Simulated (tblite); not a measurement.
Geometry relaxation, with input and output: C₃H₁₀Si₃ (part 1 of 2)

System: C₃H₁₀Si₃.
Method: GFN2-xTB geometry optimisation, gas phase (tblite 0.8.0).

It belongs to a series of runs on one base structure; here: constitutional isomer.

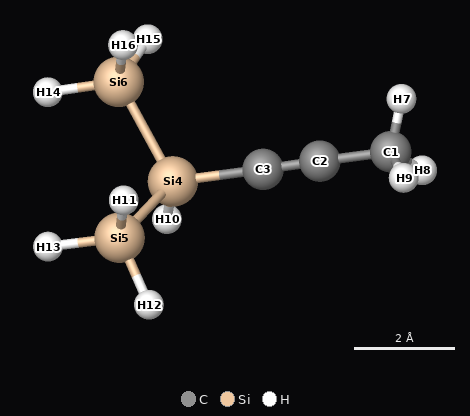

**Figure 1.** The structure as given in the input (ball-and-stick view, seen at a tilt; atoms are numbered from 1 in the order of the input). Bond lengths as drawn: C–C 1.18 to 1.48 Å, C–H 1.09 to 1.10 Å, C–Si 1.88 Å, H–Si 1.48 to 1.50 Å and Si–Si 2.29 to 2.31 Å.

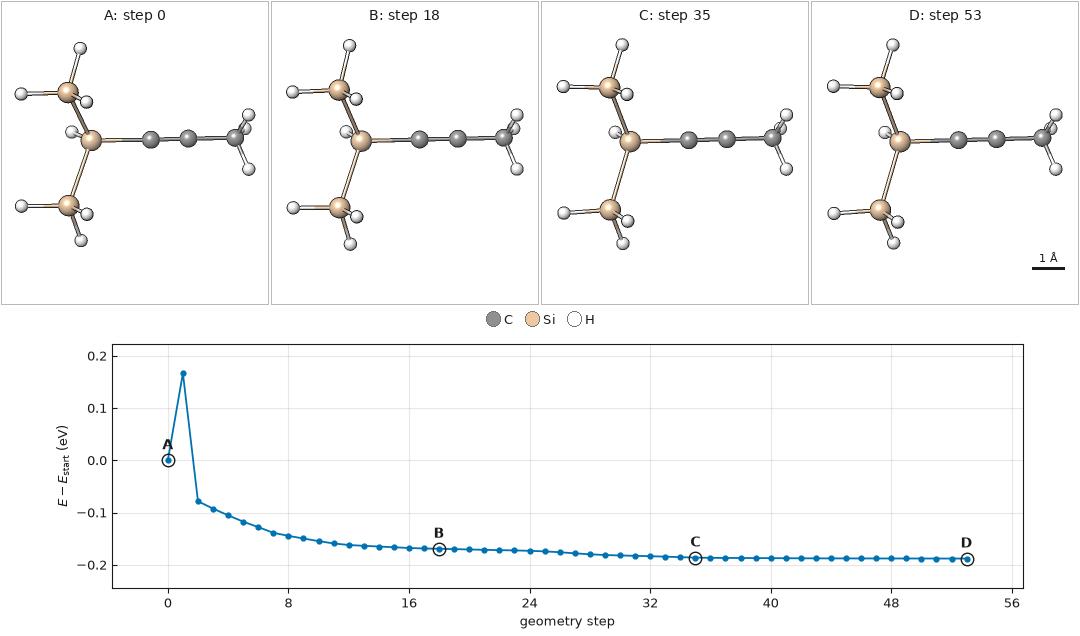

**Figure 2.** Frames of the relaxation (ball-and-stick view, seen at a tilt) above the curves, on which the letters mark them (steps are counted from 0).

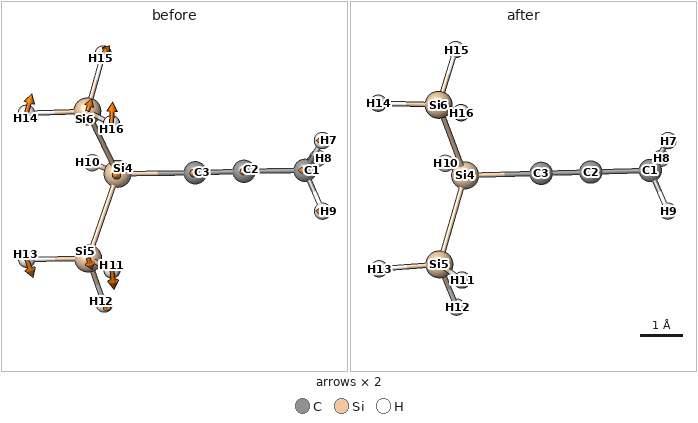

**Figure 3.** Before (left) and after (right) the relaxation, at one scale (ball-and-stick view, seen at a tilt). The orange arrows give the displacements, magnified 2 times. The largest moves after the best rigid fit, 0.27 Å, are those of H11 and H16. Largest moves by element: H 0.27 Å, Si 0.17 Å, C 0.11 Å. Distances before and after: Si6–H16 1.501 → 1.466 Å, C1–C2 1.480 → 1.447 Å, C3–Si4 1.883 → 1.850 Å, Si4–Si6 2.289 → 2.319 Å. Among the angles that change: Si5–Si4–Si6 104.5° → 116.5°, C3–Si4–H10 109.9° → 102.7°, Si4–Si5–H12 111.1° → 114.2°. The energy falls by 0.188 eV in 53 geometry steps. The largest force component goes from 3.4 to 0.009 eV/Å. (Atoms are counted from 1 in the order of the input.)

The input and output of the run follow.

The input:
```
{"job": {"kind": "relax", "xc": "GFN2-xTB", "basis": "xTB"}, "charge": 0, "multiplicity": 1}
C      3.487000    -0.793800     0.271600
C      2.051300    -0.608600    -0.034900
C      0.898700    -0.472200    -0.267600
Si    -0.926800    -0.240200    -0.667200
Si    -2.218800    -0.823300     1.159600
Si    -1.416700     1.965300    -1.036300
H      3.997400     0.175700     0.279600
H      3.962800    -1.421000    -0.475300
H      3.619900    -1.264600     1.252000
H     -1.299100    -1.073900    -1.842400
H     -1.885400     0.014600     2.332800
H     -2.023000    -2.253400     1.519600
H     -3.664500    -0.624600     0.851900
H     -2.856700     2.134800    -1.326200
H     -0.652000     2.498400    -2.196900
H     -1.081700     2.795900     0.168100
```

The first line tells a small driver script what to run in tblite; the rest is the geometry in Å.

Launched with:
```bash
OMP_NUM_THREADS=1 python <driver script> task.json out
```

What the program printed:
```
step      E/eV     max force
  0    -451.99762    3.539
  1    -451.83082    6.858
  2    -452.07595    0.769
  3    -452.08997    0.285
  4    -452.10287    0.544
  5    -452.11492    0.391
  6    -452.12546    0.306
  7    -452.13624    0.239
  8    -452.14214    0.192
  9    -452.14717    0.285
 10    -452.15220    0.274
 11    -452.15666    0.162
 12    -452.15956    0.150
 13    -452.16122    0.114
 14    -452.16251    0.104
 15    -452.16397    0.107
 16    -452.16534    0.094
 17    -452.16628    0.076
 18    -452.16689    0.055
 19    -452.16747    0.079
 20    -452.16816    0.091
 21    -452.16886    0.104
 22    -452.16946    0.087
 23    -452.17001    0.069
 24    -452.17072    0.093
 25    -452.17183    0.099
 26    -452.17347    0.124
 27    -452.17552    0.140
 28    -452.17742    0.119
 29    -452.17879    0.092
 30    -452.17967    0.090
 31    -452.18032    0.062
 32    -452.18102    0.074
 33    -452.18190    0.122
 34    -452.18291    0.142
 35    -452.18373    0.109
 36    -452.18419    0.050
 37    -452.18440    0.030
 38    -452.18452    0.035
 39    -452.18464    0.042
 40    -452.18477    0.042
 41    -452.18493    0.037
 42    -452.18508    0.033
 43    -452.18519    0.025
 44    -452.18525    0.017
 45    -452.18529    0.014
 46    -452.18533    0.018
 47    -452.18537    0.018
 48    -452.18541    0.015
 49    -452.18544    0.017
 50    -452.18547    0.017
 51    -452.18551    0.023
 52    -452.18555    0.019
 53    -452.18557    0.010
```

Trajectory as extended XYZ (Å, eV, eV/Å), 30 of the 54 frames kept, from step=0 to step=53:
```
16
Properties=species:S:1:pos:R:3:forces:R:3 step=0 energy=-451.99762
C     3.4870   -0.7938    0.2716   -0.6760   0.3070   0.0740
C     2.0513   -0.6086   -0.0349    3.4300  -0.4900   0.7220
C     0.8987   -0.4722   -0.2676   -3.0660   0.2900  -0.7900
Si   -0.9268   -0.2402   -0.6672    0.3660  -0.2370   0.2610
Si   -2.2188   -0.8233    1.1596   -0.1240  -0.4140   0.1870
Si   -1.4167    1.9653   -1.0363    0.2970   0.6980  -0.1610
H     3.9974    0.1757    0.2796   -0.1680  -0.1250   0.0030
H     3.9628   -1.4210   -0.4753   -0.0810  -0.0820  -0.1410
H     3.6199   -1.2646    1.2520   -0.1600   0.1010  -0.1650
H    -1.2991   -1.0739   -1.8424    0.2670   0.0350   0.1200
H    -1.8854    0.0146    2.3328   -0.1280  -0.2090  -0.1820
H    -2.0230   -2.2534    1.5196   -0.1550   0.3940   0.0380
H    -3.6645   -0.6246    0.8519    0.3980  -0.0720   0.1570
H    -2.8567    2.1348   -1.3262    0.2430   0.0480   0.0580
H    -0.6520    2.4984   -2.1969   -0.2700   0.0150   0.3300
H    -1.0817    2.7959    0.1681   -0.1720  -0.2590  -0.5130
16
Properties=species:S:1:pos:R:3:forces:R:3 step=2 energy=-452.07595
C     3.4815   -0.7897    0.2737   -0.1050   0.0080  -0.0610
C     2.0687   -0.6122   -0.0310   -0.7210   0.0340  -0.1230
C     0.8839   -0.4720   -0.2738    0.7500  -0.1700   0.0090
Si   -0.9238   -0.2437   -0.6628    0.0390  -0.0150   0.1830
Si   -2.2210   -0.8309    1.1629   -0.0240  -0.2010   0.0680
Si   -1.4113    1.9777   -1.0393    0.1540   0.2450  -0.0880
H     3.9946    0.1737    0.2797   -0.0860   0.0060   0.0120
H     3.9611   -1.4222   -0.4774   -0.1330   0.0300  -0.0030
H     3.6170   -1.2627    1.2492   -0.1220   0.0550  -0.0490
H    -1.2938   -1.0732   -1.8400    0.2450   0.0260   0.1050
H    -1.8879    0.0103    2.3293   -0.1100  -0.1800  -0.1280
H    -2.0260   -2.2462    1.5207   -0.1260   0.1700   0.0940
H    -3.6568   -0.6261    0.8551    0.2690  -0.0650   0.1280
H    -2.8518    2.1359   -1.3251    0.2150   0.0610   0.0450
H    -0.6570    2.4991   -2.1908   -0.1370   0.1090   0.1380
H    -1.0850    2.7911    0.1583   -0.1090  -0.1130  -0.3300
16
Properties=species:S:1:pos:R:3:forces:R:3 step=4 energy=-452.10287
C     3.4751   -0.7886    0.2712   -0.0560   0.0120  -0.0180
C     2.0627   -0.6141   -0.0311    0.4540  -0.0850   0.1000
C     0.8915   -0.4770   -0.2794   -0.5010  -0.0110  -0.2120
Si   -0.9202   -0.2439   -0.6536    0.0430   0.0780   0.1080
Si   -2.2213   -0.8397    1.1655    0.0880  -0.0190  -0.0400
Si   -1.4043    1.9872   -1.0435    0.0350  -0.1450  -0.0560
H     3.9896    0.1737    0.2801   -0.0950   0.0210  -0.0060
H     3.9544   -1.4209   -0.4780   -0.1090   0.0080  -0.0350
H     3.6106   -1.2599    1.2465   -0.1150   0.0300  -0.0190
H    -1.2814   -1.0718   -1.8346    0.2280   0.0270   0.1050
H    -1.8932    0.0017    2.3236   -0.0670  -0.1040  -0.0160
H    -2.0322   -2.2394    1.5258   -0.0840  -0.0870   0.1480
H    -3.6445   -0.6292    0.8612    0.0750  -0.0450   0.0720
H    -2.8415    2.1390   -1.3230    0.1230   0.0640   0.0160
H    -0.6629    2.5053   -2.1854    0.0080   0.1920  -0.0690
H    -1.0899    2.7867    0.1433   -0.0260   0.0650  -0.0790
16
Properties=species:S:1:pos:R:3:forces:R:3 step=5 energy=-452.11492
C     3.4710   -0.7877    0.2696   -0.0090   0.0060   0.0090
C     2.0617   -0.6164   -0.0304    0.2750  -0.0440   0.0460
C     0.8914   -0.4813   -0.2867   -0.3630  -0.0120  -0.1440
Si   -0.9177   -0.2420   -0.6453   -0.0030   0.0960   0.0130
Si   -2.2193   -0.8458    1.1662    0.1370   0.0400  -0.0800
Si   -1.3990    1.9895   -1.0477   -0.0010  -0.2930  -0.0530
H     3.9842    0.1742    0.2802   -0.0740   0.0470  -0.0170
H     3.9474   -1.4200   -0.4793   -0.0650  -0.0170  -0.0600
H     3.6037   -1.2574    1.2443   -0.0850  -0.0020   0.0260
H    -1.2676   -1.0703   -1.8285    0.1990   0.0220   0.0940
H    -1.8983   -0.0064    2.3196   -0.0250  -0.0330   0.0810
H    -2.0382   -2.2374    1.5329   -0.0530  -0.2230   0.1680
H    -3.6348   -0.6324    0.8669   -0.0670  -0.0280   0.0250
H    -2.8318    2.1426   -1.3212    0.0250   0.0590  -0.0120
H    -0.6664    2.5141   -2.1837    0.0820   0.2180  -0.1710
H    -1.0938    2.7856    0.1318    0.0270   0.1640   0.0760
16
Properties=species:S:1:pos:R:3:forces:R:3 step=7 energy=-452.13624
C     3.4631   -0.7861    0.2668    0.0170  -0.0130   0.0230
C     2.0579   -0.6208   -0.0306   -0.1930   0.0470  -0.0850
C     0.8880   -0.4922   -0.3048    0.1390  -0.0190   0.0510
Si   -0.9137   -0.2341   -0.6303   -0.0220  -0.0050  -0.1310
Si   -2.2082   -0.8574    1.1640    0.0390  -0.0670   0.0340
Si   -1.3873    1.9802   -1.0592    0.0580  -0.0190  -0.0480
H     3.9697    0.1783    0.2793   -0.0330   0.0440  -0.0290
H     3.9310   -1.4192   -0.4853    0.0150  -0.0230  -0.0410
H     3.5860   -1.2532    1.2424   -0.0110  -0.0390   0.0580
H    -1.2299   -1.0664   -1.8118    0.0980  -0.0330  -0.0030
H    -1.9088   -0.0229    2.3182    0.0460   0.0580   0.1880
H    -2.0528   -2.2464    1.5563   -0.0140  -0.2080   0.1170
H    -3.6213   -0.6400    0.8788   -0.1620  -0.0160  -0.0420
H    -2.8135    2.1528   -1.3192   -0.1160   0.0210  -0.0620
H    -0.6687    2.5434   -2.1900    0.0740   0.1310  -0.1330
H    -1.0992    2.7929    0.1141    0.0660   0.1420   0.1050
16
Properties=species:S:1:pos:R:3:forces:R:3 step=9 energy=-452.14717
C     3.4589   -0.7862    0.2662   -0.0090  -0.0160  -0.0010
C     2.0539   -0.6215   -0.0338   -0.0480   0.0270  -0.0430
C     0.8862   -0.4978   -0.3127    0.0750   0.0170   0.0650
Si   -0.9123   -0.2305   -0.6295   -0.0300  -0.0430  -0.0430
Si   -2.2013   -0.8677    1.1662   -0.0980  -0.0980   0.1560
Si   -1.3782    1.9770   -1.0680    0.0200   0.2830  -0.0280
H     3.9600    0.1826    0.2770   -0.0230  -0.0160  -0.0190
H     3.9232   -1.4198   -0.4902    0.0270   0.0120   0.0270
H     3.5761   -1.2532    1.2443    0.0160  -0.0150  -0.0040
H    -1.2047   -1.0672   -1.8044    0.0260  -0.0980  -0.1130
H    -1.9115   -0.0287    2.3281    0.0410  -0.0090   0.0870
H    -2.0612   -2.2627    1.5752   -0.0090  -0.0470   0.0470
H    -3.6227   -0.6452    0.8826   -0.0190  -0.0420  -0.0280
H    -2.8100    2.1592   -1.3219   -0.0270  -0.0120  -0.0580
H    -0.6659    2.5661   -2.2005    0.0080   0.0360  -0.0150
H    -1.0981    2.8044    0.1100    0.0500   0.0210  -0.0310
16
Properties=species:S:1:pos:R:3:forces:R:3 step=11 energy=-452.15666
C     3.4553   -0.7874    0.2661   -0.0150  -0.0010  -0.0200
C     2.0514   -0.6204   -0.0389    0.1120  -0.0200   0.0260
C     0.8847   -0.5001   -0.3147   -0.1310   0.0600   0.0280
Si   -0.9145   -0.2297   -0.6328   -0.0830   0.0220   0.0690
Si   -2.2022   -0.8822    1.1793   -0.0770  -0.0100   0.0930
Si   -1.3702    1.9927   -1.0773   -0.0450   0.1560   0.0020
H     3.9504    0.1850    0.2736    0.0060  -0.0460   0.0050
H     3.9194   -1.4196   -0.4924    0.0340   0.0180   0.0570
H     3.5695   -1.2546    1.2458    0.0220   0.0140  -0.0540
H    -1.1820   -1.0757   -1.8075   -0.0120  -0.0800  -0.1080
H    -1.9100   -0.0339    2.3442    0.0090  -0.0990  -0.0300
H    -2.0686   -2.2820    1.5952   -0.0120   0.0640   0.0090
H    -3.6271   -0.6530    0.8829    0.0920  -0.0650   0.0120
H    -2.8100    2.1635   -1.3293    0.0770  -0.0100  -0.0430
H    -0.6615    2.5886   -2.2124   -0.0160   0.0050   0.0320
H    -1.0922    2.8177    0.1066    0.0420  -0.0070  -0.0770
16
Properties=species:S:1:pos:R:3:forces:R:3 step=13 energy=-452.16122
C     3.4527   -0.7879    0.2650   -0.0160   0.0060  -0.0190
C     2.0499   -0.6203   -0.0415   -0.0280  -0.0150   0.0070
C     0.8814   -0.4984   -0.3131   -0.0820   0.0630   0.0470
Si   -0.9207   -0.2281   -0.6314   -0.0680   0.0190   0.0140
Si   -2.2058   -0.8906    1.1903    0.0280   0.0270  -0.0360
Si   -1.3677    2.0077   -1.0823   -0.0140  -0.0730   0.0050
H     3.9459    0.1841    0.2720    0.0310  -0.0100   0.0120
H     3.9195   -1.4190   -0.4908    0.0430  -0.0100   0.0190
H     3.5671   -1.2547    1.2439    0.0180   0.0060  -0.0240
H    -1.1700   -1.0839   -1.8138   -0.0160   0.0090   0.0050
H    -1.9089   -0.0423    2.3516    0.0050  -0.0800  -0.0050
H    -2.0734   -2.2889    1.6068   -0.0070   0.0420   0.0110
H    -3.6249   -0.6609    0.8840    0.0280  -0.0540   0.0180
H    -2.8061    2.1657   -1.3358    0.0340   0.0160  -0.0450
H    -0.6600    2.6014   -2.2171   -0.0020   0.0130   0.0130
H    -1.0866    2.8251    0.1007    0.0460   0.0400  -0.0230
16
Properties=species:S:1:pos:R:3:forces:R:3 step=15 energy=-452.16397
C     3.4500   -0.7878    0.2628   -0.0170   0.0010  -0.0080
C     2.0456   -0.6213   -0.0425   -0.1050   0.0070  -0.0170
C     0.8750   -0.4924   -0.3078    0.0310   0.0420   0.0680
Si   -0.9291   -0.2263   -0.6294    0.0100  -0.0180  -0.0550
Si   -2.2059   -0.8933    1.1935    0.0600  -0.0020  -0.0740
Si   -1.3672    2.0114   -1.0844    0.0410  -0.0890   0.0030
H     3.9460    0.1825    0.2722    0.0100   0.0110  -0.0010
H     3.9230   -1.4193   -0.4883    0.0140  -0.0130  -0.0160
H     3.5673   -1.2542    1.2409   -0.0030  -0.0040   0.0090
H    -1.1655   -1.0873   -1.8169   -0.0190   0.0560   0.0680
H    -1.9078   -0.0532    2.3548    0.0170  -0.0200   0.0520
H    -2.0764   -2.2882    1.6132    0.0080  -0.0110   0.0130
H    -3.6210   -0.6695    0.8861   -0.0540  -0.0310   0.0070
H    -2.8012    2.1680   -1.3429   -0.0320   0.0300  -0.0450
H    -0.6600    2.6084   -2.2176    0.0050   0.0010   0.0050
H    -1.0801    2.8313    0.0949    0.0350   0.0390  -0.0090
16
Properties=species:S:1:pos:R:3:forces:R:3 step=16 energy=-452.16534
C     3.4479   -0.7877    0.2613   -0.0120  -0.0030  -0.0010
C     2.0420   -0.6219   -0.0431   -0.0730   0.0140  -0.0140
C     0.8706   -0.4876   -0.3033    0.0630   0.0280   0.0640
Si   -0.9337   -0.2256   -0.6296    0.0520  -0.0250  -0.0590
Si   -2.2045   -0.8947    1.1934    0.0360  -0.0180  -0.0520
Si   -1.3661    2.0111   -1.0855    0.0430  -0.0370   0.0010
H     3.9463    0.1819    0.2723   -0.0140   0.0100  -0.0090
H     3.9254   -1.4197   -0.4871   -0.0160  -0.0030  -0.0240
H     3.5674   -1.2540    1.2393   -0.0200  -0.0040   0.0140
H    -1.1636   -1.0880   -1.8170   -0.0250   0.0550   0.0650
H    -1.9068   -0.0601    2.3578    0.0190  -0.0020   0.0550
H    -2.0778   -2.2880    1.6172    0.0170  -0.0280   0.0060
H    -3.6202   -0.6753    0.8874   -0.0640  -0.0210   0.0050
H    -2.7992    2.1701   -1.3481   -0.0340   0.0300  -0.0360
H    -0.6597    2.6124   -2.2178    0.0060  -0.0130   0.0080
H    -1.0755    2.8359    0.0913    0.0220   0.0170  -0.0230
16
Properties=species:S:1:pos:R:3:forces:R:3 step=18 energy=-452.16689
C     3.4449   -0.7878    0.2596    0.0040  -0.0060   0.0070
C     2.0379   -0.6221   -0.0440    0.0470   0.0090   0.0120
C     0.8662   -0.4808   -0.2957    0.0240   0.0160   0.0320
Si   -0.9361   -0.2254   -0.6319    0.0530   0.0100   0.0090
Si   -2.2020   -0.8974    1.1920   -0.0230  -0.0160   0.0130
Si   -1.3633    2.0101   -1.0870   -0.0060   0.0360  -0.0080
H     3.9452    0.1815    0.2717   -0.0360   0.0000  -0.0150
H     3.9266   -1.4201   -0.4870   -0.0490   0.0100  -0.0200
H     3.5661   -1.2539    1.2380   -0.0320   0.0000   0.0050
H    -1.1621   -1.0867   -1.8148   -0.0340   0.0130   0.0060
H    -1.9046   -0.0683    2.3639    0.0100  -0.0150   0.0050
H    -2.0787   -2.2900    1.6225    0.0250  -0.0200  -0.0140
H    -3.6219   -0.6831    0.8893   -0.0160  -0.0180   0.0120
H    -2.7978    2.1740   -1.3558    0.0140   0.0200  -0.0150
H    -0.6589    2.6169   -2.2182    0.0110  -0.0290   0.0050
H    -1.0690    2.8421    0.0860    0.0070  -0.0120  -0.0370
16
Properties=species:S:1:pos:R:3:forces:R:3 step=20 energy=-452.16816
C     3.4432   -0.7884    0.2591    0.0190  -0.0010   0.0090
C     2.0376   -0.6213   -0.0437    0.0710   0.0060   0.0260
C     0.8657   -0.4744   -0.2871   -0.0270   0.0070  -0.0040
Si   -0.9336   -0.2242   -0.6329   -0.0170   0.0460   0.0770
Si   -2.2016   -0.9008    1.1917   -0.0310  -0.0010   0.0370
Si   -1.3615    2.0116   -1.0890   -0.0360   0.0180  -0.0180
H     3.9414    0.1815    0.2700   -0.0140   0.0070  -0.0060
H     3.9233   -1.4197   -0.4889   -0.0380   0.0010  -0.0150
H     3.5623   -1.2540    1.2377   -0.0150  -0.0040   0.0050
H    -1.1638   -1.0844   -1.8123   -0.0260  -0.0130  -0.0300
H    -1.9022   -0.0757    2.3692   -0.0040  -0.0300  -0.0370
H    -2.0772   -2.2937    1.6253    0.0260  -0.0060  -0.0290
H    -3.6250   -0.6906    0.8918    0.0260  -0.0170   0.0190
H    -2.7959    2.1789   -1.3630    0.0340   0.0130  -0.0020
H    -0.6569    2.6179   -2.2185    0.0280  -0.0230  -0.0230
H    -1.0634    2.8461    0.0792    0.0040  -0.0020  -0.0090
16
Properties=species:S:1:pos:R:3:forces:R:3 step=22 energy=-452.16946
C     3.4424   -0.7890    0.2590    0.0090   0.0080   0.0050
C     2.0387   -0.6197   -0.0421   -0.0240   0.0160   0.0170
C     0.8657   -0.4664   -0.2766   -0.0230  -0.0080  -0.0260
Si   -0.9323   -0.2203   -0.6292   -0.0650   0.0190   0.0550
Si   -2.2028   -0.9049    1.1932    0.0000  -0.0090   0.0160
Si   -1.3614    2.0141   -1.0924    0.0000  -0.0100  -0.0200
H     3.9367    0.1821    0.2678    0.0260   0.0140   0.0070
H     3.9174   -1.4194   -0.4921   -0.0070  -0.0140  -0.0080
H     3.5574   -1.2543    1.2378    0.0190  -0.0100   0.0080
H    -1.1682   -1.0817   -1.8106   -0.0010   0.0130   0.0100
H    -1.8996   -0.0863    2.3726   -0.0100  -0.0090  -0.0200
H    -2.0733   -2.2974    1.6258    0.0250  -0.0140  -0.0350
H    -3.6269   -0.7004    0.8962    0.0170  -0.0090   0.0180
H    -2.7918    2.1855   -1.3716   -0.0030   0.0150   0.0000
H    -0.6529    2.6167   -2.2200    0.0400  -0.0180  -0.0470
H    -1.0567    2.8503    0.0707   -0.0020   0.0160   0.0220
```

Run time: the GFN2-xTB geometry optimisation behind this (16 atoms in its input) took 0.42 s of wall time on one thread of Arm Neoverse V1, with a peak memory of 0.18 GiB. The host was shared with other jobs.
